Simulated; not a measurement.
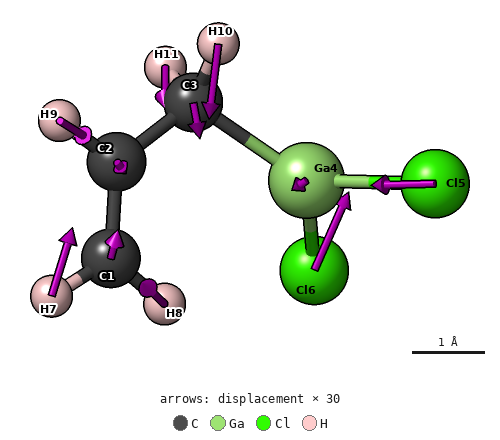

This is a relaxation of C₃H₅Cl₂Ga. The starting structure is drawn; purple arrows show the displacements, 30 times their true length. The two geometries are superimposed by the best rigid fit.

Style: ball-and-stick. Shown from a free direction.

The start comes from PBE-D4/def2-SVP.

All numbers below come from RKS PBE0-D4/def2-TZVP. Set-up: force threshold 0.005 eV/Å; at most 150 steps.

Q: Describe the change and its energy.

A: Cl6 moves most after the best rigid fit: 0.040 Å. Largest moves by element: Cl 0.040 Å, H 0.036 Å, C 0.018 Å, Ga 0.010 Å. Among the contacts that change: Ga4–Cl6 2.165 → 2.139 Å, Ga4–Cl5 2.164 → 2.138 Å, C1–C2 1.345 → 1.326 Å, C1–H8 1.107 → 1.089 Å. Over 6 accepted moves (7 points after the start) the energy falls by 1.23 kcal/mol. The largest force component goes from 0.61 to 0.0049 eV/Å. The line search rejected the trial step at point 3 of the run, counted from 0. Cost: 55 s on 4 threads of Arm Neoverse V2 (shared host).
